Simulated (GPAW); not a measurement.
## Ga K ELNES/XANES of zinc-blende (GaAs)₁₋ₓ(GaP)ₓ at x = 0.5 from DFT

What does the Ga K edge look like in zinc-blende (GaAs)₁₋ₓ(GaP)ₓ at x = 0.5?

Calculated with GPAW 26.7.0; X-ray absorption from dipole matrix elements to empty bands, plane-wave PAW PBE.

### Step 1. The starting structure

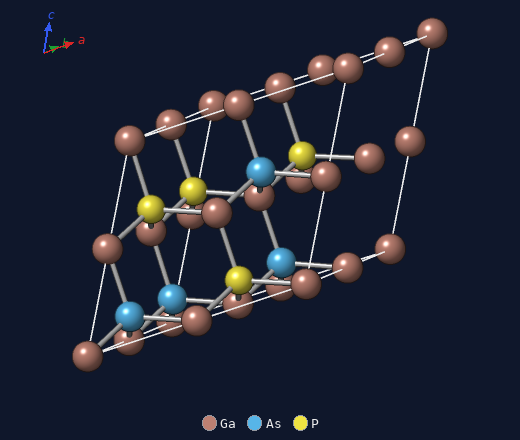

The cell as given, slightly off an axis (gallium pink, arsenic blue, phosphorus yellow). Bonds to atoms that aren't drawn are left out. Some periodic images of atoms are drawn too.

The cell holds 16 atoms: 8 Ga, 4 As and 4 P. Cell: a = 7.852 Å, b = 7.852 Å, c = 7.852 Å, α = 60.0°, β = 60.0°, γ = 60.0°. 16-atom zinc-blende cell, 4 of 8 As sites taken by P at random, lattice constants typed for the ends and interpolated (Vegard).

### Step 2. Relaxation

Bond lengths around the absorber set the edge shape, so the atoms are relaxed before any spectrum.

Contents of relax.py:

```python
import numpy as np
from ase import Atoms
from ase.parallel import parprint, paropen
from gpaw import GPAW, PW, FermiDirac, Mixer, MixerDif, setup_paths
from ase.optimize import BFGS

atoms = Atoms('GaAsGaPGaAsGaPGaPGaAsGaAsGaP',
    cell=[[0, 5.552, 5.552],
     [5.552, 0, 5.552],
     [5.552, 5.552, 0]],
    scaled_positions=[[0.00161, 0.000128, 0.00168],
     [0.122841, 0.127189, 0.125975],
     [0.996912, 0.999096, 0.501972],
     [0.123124, 0.129769, 0.622717],
     [0.000488, 0.498214, 0.996709],
     [0.12583, 0.626997, 0.12417],
     [0.002571, 0.501712, 0.502376],
     [0.126198, 0.624037, 0.625044],
     [0.500322, 0.002523, 0.999596],
     [0.621005, 0.131059, 0.125611],
     [0.498854, 0.995741, 0.501108],
     [0.627241, 0.125552, 0.627081],
     [0.498686, 0.498113, 0.99976],
     [0.625698, 0.62408, 0.125892],
     [0.499213, 0.501051, 0.498753],
     [0.624711, 0.625439, 0.622278]],
    pbc=True)
atoms.calc = GPAW(legacy_gpaw=True, mode=PW(400, force_complex_dtype=True), xc='PBE', setups={},
    kpts={'size': (3, 3, 3), 'gamma': True}, occupations=FermiDirac(0.08),
    charge=0, mixer=Mixer(0.1, 5, 50), maxiter=150,
    convergence={'density': 0.0001, 'eigenstates': 1e-6}, txt='relax.txt')
steps = []
opt = BFGS(atoms, logfile='-')
opt.attach(lambda: steps.append([atoms.get_potential_energy(), float(np.linalg.norm(atoms.get_forces(), axis=1).max())]))
done = opt.run(fmax=0.05, steps=30)
out = dict(done=bool(done), steps=steps, frac=atoms.get_scaled_positions().tolist())
import json
with paropen('out.json', 'w') as f:
    json.dump(out, f)
```

Command:

```bash
$ OMP_NUM_THREADS=1 mpirun -n 4 gpaw python relax.py
```

Numbers of over 12 decimals in the logs are rounded to 6 here.

Output:

```text
Input parameters:
  convergence: {density: 0.0001,
                eigenstates: 1e-06}
  kpts: {gamma: True,
         size: (3, 3, 3)}
  maxiter: 150
  mixer: {backend: pulay,
          beta: 0.1,
          method: separate,
          nmaxold: 5,
          weight: 50}
  mode: {ecut: 400.0,
         force_complex_dtype: True,
         name: pw}
  occupations: {fixmagmom: False,
                name: fermi-dirac,
[...]
No difference between direct/indirect transitions

Forces in eV/Ang:
[...]
14 Ga    0.00531    0.01542   -0.00766
 15 P     0.01287   -0.00621   -0.00263
Step     Time          Energy          fmax
BFGS:    0 02:08:00      -68.614362        1.130781
BFGS:    1 02:08:18      -68.686978        0.865338
BFGS:    2 02:08:39      -68.784099        0.138966
BFGS:    3 02:08:50      -68.785655        0.112470
BFGS:    4 02:09:05      -68.788349        0.029648
[key lines of the parts left out:]
Converged after 8 iterations.
Dipole moment: (-24.023635, -23.607009, -25.919835) |e|*Ang
Free energy:    -68.788349
Fermi level: 5.58522
```

The job ended after 1.7 min (4 MPI ranks of Arm Neoverse V2, shared host; peak memory 0.32 GiB; 6.8 min of CPU time).

In 4 steps the energy fell by 174 meV (energies extrapolated to zero smearing) and the largest force to 0.030 eV/Å. Atom 1 (Ga; the text counts from 1, the script from 0) is among those that moved most, by 0.07 Å.

### Step 3. Ground state of the crystal

The ground state comes first: it tells whether the system has a gap, which decides how the excited electron is treated.

Contents of scf.py:

```python
import numpy as np
from ase import Atoms
from ase.parallel import parprint, paropen
from gpaw import GPAW, PW, FermiDirac, Mixer, MixerDif, setup_paths
from gpaw.test import gen
setup_paths.insert(0, '.')
gen('Ga', name='nch1s', xcname='PBE', corehole=(1, 0, 0), write_xml=True)
from gpaw.mpi import world
world.barrier()

atoms = Atoms('GaAsGaPGaAsGaPGaPGaAsGaAsGaP',
    cell=[[0, 5.552, 5.552],
     [5.552, 0, 5.552],
     [5.552, 5.552, 0]],
    scaled_positions=[[0.9951905, 0.0056445, 0.9952219],
     [0.1245443, 0.1249797, 0.1262463],
     [0.0030991, 0.9963077, 0.5061038],
     [0.1241699, 0.1266312, 0.6249786],
     [0.0021608, 0.5025249, 0.9930223],
     [0.1240792, 0.6264598, 0.1249495],
     [0.9982409, 0.4991085, 0.5061945],
     [0.1259828, 0.6257078, 0.6244321],
     [0.502531, 0.0034898, 0.0029881],
     [0.6246381, 0.1262508, 0.126454],
     [0.4963951, 0.9971479, 0.4993291],
     [0.6239915, 0.1246973, 0.625543],
     [0.5032835, 0.4968627, 0.9941096],
     [0.6244698, 0.6257238, 0.1239604],
     [0.4967274, 0.5040973, 0.5033741],
     [0.6258348, 0.6249861, 0.6238586]],
    pbc=True)
atoms.calc = calc = GPAW(legacy_gpaw=True, mode=PW(400, force_complex_dtype=True), xc='PBE', setups={0: 'nch1s'},
    kpts={'size': (3, 3, 3), 'gamma': True}, occupations=FermiDirac(0.05),
    charge=0, mixer=Mixer(0.1, 5, 50), maxiter=150,
    convergence={'density': 0.0001, 'eigenstates': 1e-6}, txt='scf.txt')
energy = atoms.get_potential_energy() + calc.get_reference_energy()
ef = calc.get_fermi_level()
out = dict(energy=energy, fermi=ef, forces=atoms.get_forces().tolist())
parprint(f'all-electron energy {energy:.4f} eV, Fermi level {ef:.4f} eV')
ev = np.array([[calc.get_eigenvalues(k, s) for k in range(len(calc.get_ibz_k_points()))] for s in range(calc.get_number_of_spins())])
out['homo'], out['lumo'], out['counts'] = ev[ev < ef].max(), ev[ev > ef].min(), sorted(set((ev < ef).sum((0, 2)).tolist()))
out['filled'] = (ev[:, 0] < ef).sum(1).tolist()
import json
with paropen('out.json', 'w') as f:
    json.dump(out, f)
```

Command:

```bash
$ OMP_NUM_THREADS=1 mpirun -n 4 gpaw python scf.py
```

Output:

```text
Input parameters:
  convergence: {density: 0.0001,
                eigenstates: 1e-06}
  kpts: {gamma: True,
         size: (3, 3, 3)}
  maxiter: 150
  mixer: {backend: pulay,
          beta: 0.1,
          method: separate,
          nmaxold: 5,
          weight: 50}
  mode: {ecut: 400.0,
         force_complex_dtype: True,
         name: pw}
  occupations: {fixmagmom: False,
                name: fermi-dirac,
                width: 0.05}
  setups: {0: nch1s}
  xc: PBE

Initialize ...

[... PAW data sets ...]

Reference energy: -706300.922005  # eV

Spin-paired calculation

[... convergence settings ...]
Symmetries present (total): 1
  [... symmetry matrices ...]

27 k-points: 3 x 3 x 3 Monkhorst-Pack grid
14 k-points in the irreducible part of the Brillouin zone
       k-points in crystal coordinates                weights
   0:     0.00000000    0.00000000    0.00000000          1/27
   1:     0.00000000    0.00000000    0.33333333          2/27
   2:     0.00000000    0.33333333   -0.33333333          2/27
   3:     0.00000000    0.33333333    0.00000000          2/27
   4:     0.00000000    0.33333333    0.33333333          2/27
   5:     0.33333333   -0.33333333   -0.33333333          2/27
   6:     0.33333333   -0.33333333    0.00000000          2/27
   7:     0.33333333   -0.33333333    0.33333333          2/27
   8:     0.33333333    0.00000000   -0.33333333          2/27
   9:     0.33333333    0.00000000    0.00000000          2/27
          ...
  13:     0.33333333    0.33333333    0.33333333          2/27

Wave functions: Plane wave expansion
  Cutoff energy: 400.000 eV
  Number of coefficients (min, max): 6177, 6253
  Pulay-stress correction: 0.000000 eV/Ang^3 (de/decut=0.000000)
  Using FFTW library
  Wavefunction extrapolation:
    Improved wavefunction reuse through dual PAW basis

Occupation numbers: Fermi-Dirac:
  width: 0.0500  # eV

Eigensolver
   Davidson(niter=2)

Densities:
  Coarse grid: 40*40*40 grid
  Fine grid: 80*80*80 grid
  Total Charge: 0.000000

Density mixing:
  Method: separate
  Backend: pulay
  Linear mixing parameter: 0.1
  old densities: 5
  Width of damping distribution: 1.1
  Damping of long wavelength oscillations: 50

[... Hamiltonian set-up ...]
Number of atoms: 16
Number of atomic orbitals: 64
Number of bands in calculation: 43
Number of valence electrons: 64
Bands to converge: occupied

... initialized

Initializing position-dependent things.

Density initialized from atomic densities
Creating initial wave functions:
  43 bands from LCAO basis set

                         Ga

                          Ga  Ga
                           P   Ga
                   As
                       Ga
                    As
                            Ga
            P             P   Ga
                 As
        Ga
                   P
          As

Atomic positions and initial magnetic moments

Positions:
   0 Ga     5.556810   11.050770    5.556636    ( 0.0000,  0.0000,  0.0000)
   1 As     1.394807    1.392389    1.385357    ( 0.0000,  0.0000,  0.0000)
   2 Ga     8.341389    2.827095    5.548707    ( 0.0000,  0.0000,  0.0000)
   3 P      4.172938    4.159272    1.392448    ( 0.0000,  0.0000,  0.0000)
   4 Ga     8.303278    5.525257    2.802015    ( 0.0000,  0.0000,  0.0000)
   5 As     4.171824    1.382607    4.166993    ( 0.0000,  0.0000,  0.0000)
   6 Ga     5.581442    8.352625    8.313284    ( 0.0000,  0.0000,  0.0000)
[...]
13 As     4.162247    4.155284    6.941075    ( 0.0000,  0.0000,  0.0000)
  14 Ga     5.593481    5.552564    5.556579    ( 0.0000,  0.0000,  0.0000)
  15 P      6.933586    6.938298    6.944558    ( 0.0000,  0.0000,  0.0000)

Unit cell:
           periodic     x           y           z      points  spacing
  1. axis:    yes    0.000000    5.552000    5.552000    40     0.1603
  2. axis:    yes    5.552000    0.000000    5.552000    40     0.1603
  3. axis:    yes    5.552000    5.552000    0.000000    40     0.1603

  Lengths:   7.851714   7.851714   7.851714
  Angles:   60.000000  60.000000  60.000000

Effective grid spacing dv^(1/3) = 0.1749

iter:   1   -69.832858
iter:   2   -69.464533   -1.82  -0.83
iter:   3   -68.858176   -1.52  -0.89
iter:   4   -68.811808   -2.94  -1.34
iter:   5   -68.820564   -2.39  -1.43
iter:   6   -68.816791c  -2.72  -1.98
iter:   7   -68.793188c  -3.85  -1.89
iter:   8   -68.787908c  -3.90  -2.22
iter:   9   -68.789036c  -4.72  -2.65
iter:  10   -68.788105c  -4.08  -2.56
iter:  11   -68.787603c  -5.31  -2.80
iter:  12   -68.787591c  -6.01c -3.40
iter:  13   -68.787627c  -5.92  -3.55
iter:  14   -68.787595c  -6.31c -3.39
iter:  15   -68.787596c  -7.26c -4.02c

Converged after 15 iterations.

Dipole moment: (-24.023548, -23.607295, -25.919720) |e|*Ang

Energy contributions relative to reference atoms: (reference = -706300.922005)

Kinetic:       +206.615649
Potential:     -181.801583
External:        +0.000000
XC:             -93.721072
Entropy (-ST):   -0.000002
Local:           +0.119412
SIC:             +0.000000
--------------------------
Free energy:    -68.787597
Extrapolated:   -68.787596

Showing only first 2 kpts
 Kpt  Band  Eigenvalues  Occupancy
  0    30      4.99771    1.99998
  0    31      5.00635    1.99998
  0    32      6.11749    0.00004
  0    33      6.27806    0.00000

  1    30      4.63777    2.00000
  1    31      4.64378    2.00000
  1    32      6.50216    0.00000
  1    33      6.79919    0.00000

Fermi level: 5.58061

Gap: 1.111 eV
Transition (v -> c):
  (s=0, k=0, n=31, [0.00, 0.00, 0.00]) -> (s=0, k=0, n=32, [0.00, 0.00, 0.00])
No difference between direct/indirect transitions

Forces in eV/Ang:
  0 Ga   -0.00023    0.01361    0.00432
  1 As   -0.00624    0.00517   -0.01028
  2 Ga   -0.00931   -0.01475    0.01097
  3 P    -0.00316    0.00821    0.00335
  4 Ga    0.01670    0.01285    0.01554
  5 As   -0.00482    0.01425   -0.00895
  6 Ga   -0.01501   -0.01302   -0.00197
[...]
13 As   -0.00190    0.00063   -0.01354
 14 Ga    0.00522    0.01588   -0.00713
 15 P     0.01173   -0.00510   -0.00282
Scalar-relativistic atomic PBE calculation for Ga (Gallium, Z=31)
Core hole in 1s state (1s occupation: 2.0)
600 radial gridpoints.
|------------------------------------------------|
|------------------------------------------------|
[... the atom generator's iteration count ...]

Energy contributions:
-------------------------
Kinetic:    +1975.818718
XC:           -75.460039
Potential:  -3843.834555
-------------------------
Total:      -1943.475875

state      eigenvalue         ekin         rmax
-----------------------------------------------
1s^2.0 :  -375.738345   483.145156        0.032
2s^2.0 :   -46.372143    92.242833        0.182
2p^6.0 :   -40.383279    89.841965        0.146
3s^2.0 :    -5.441135    20.702678        0.565
3p^6.0 :    -3.633356    18.380252        0.567
3d^10.0:    -0.703962    12.956549        0.533
4s^2.0 :    -0.328732     1.921093        1.895
4p^1.0 :    -0.094810     0.896399        2.539
-----------------------------------------------
(units: Bohr and Hartree)

Generating PAW setup
Kinetic energy of the core from tauc = 1991.443120
Cutoffs:
rc(s)=2.200
rc(p)=2.200
rc(d)=2.200
rc(vbar)=1.980
rc(comp)=2.200
rc(nct)=2.200

Kinetic energy of the core states: 1971.080133
Charge: 0.0
Core electrons: 28.0
Valence electrons: 3.0
Pseudo-core charge: 1.922205
Shape function alpha=2.066
Pseudo-electron charge 5.203998
state    eigenvalue         norm
--------------------------------
4s(2) :    -0.328732     1.135119
*s    :     0.671268
4p(1) :    -0.094810     1.011555
*p    :     0.905190
*d    :     0.000000
--------------------------------

Diagonalizing with gridspacing h=0.050

state   all-electron     PAW
-------------------------------
4s:      -0.328732    -0.328886
4p:      -0.094810    -0.094897
*d:                    0.028969
*f:                    0.063419
-------------------------------
all-electron energy -706369.7096 eV, Fermi level 5.5806 eV
```

Elapsed: 32 s, on 4 MPI ranks; peak memory 0.32 GiB; 2.1 min of CPU time.

The mesh shows a gap of 1.11 eV. The excited electron is kept all the same, so that all members of the series, with or without a gap, are treated alike.

### Step 4. Reference energy of the cell

The photon energy needs a difference of total energies, so the cell and mesh of the coming hole run are first run without a hole.

scf.py, as its differences from that of step 3:

```diff
@@ -32,3 +32,3 @@
 atoms.calc = calc = GPAW(legacy_gpaw=True, mode=PW(400, force_complex_dtype=True), xc='PBE', setups={0: 'nch1s'},
-    kpts={'size': (3, 3, 3), 'gamma': True}, occupations=FermiDirac(0.05),
+    kpts={'size': (3, 3, 3), 'gamma': True}, occupations=FermiDirac(0.02),
     charge=0, mixer=Mixer(0.1, 5, 50), maxiter=150,
```

Output:

```text
Input parameters:
  convergence: {density: 0.0001,
                eigenstates: 1e-06}
  kpts: {gamma: True,
         size: (3, 3, 3)}
  maxiter: 150
  mixer: {backend: pulay,
          beta: 0.1,
          method: separate,
          nmaxold: 5,
          weight: 50}
  mode: {ecut: 400.0,
         force_complex_dtype: True,
         name: pw}
  occupations: {fixmagmom: False,
                name: fermi-dirac,
[...]
4s(2) :    -0.328732     1.135119
*s    :     0.671268
4p(1) :    -0.094810     1.011555
*p    :     0.905190
*d    :     0.000000
--------------------------------

Diagonalizing with gridspacing h=0.050

state   all-electron     PAW
-------------------------------
4s:      -0.328732    -0.328886
4p:      -0.094810    -0.094897
*d:                    0.028969
*f:                    0.063419
-------------------------------
all-electron energy -706369.7096 eV, Fermi level 5.4925 eV
[key lines of the parts left out:]
Converged after 15 iterations.
Dipole moment: (-24.023547, -23.607294, -25.919719) |e|*Ang
Free energy:    -68.787597
Fermi level: 5.49250
```

Run time: 32 s. Hardware: 4 MPI ranks; peak memory 0.32 GiB.

Reference energy: -706369.710 eV with the cores included.

(Continued in part 2 of 2.)

[Banner, clock and machine lines of the logs are left out without a mark of their own.]

[Logs are printed without paths, hosts, clocks, repeated set-up lines and the standing remarks that a program may print on its own settings, such as how far it seeks lower states.]

[Hosts, paths, dates, database ids (printed as entryN), source tags and the programs' standing remarks are cut or masked in the printed files.]

[Lists of maxima count a maximum above −3 eV only where it reaches 4 % of the highest in the window and stands out from its surroundings by 2 % of it (1.5 % where it reaches 55 %); shoulders and weaker maxima are passed over, and of the rest the first, up to two pre-edge ones and the few strongest are named.]
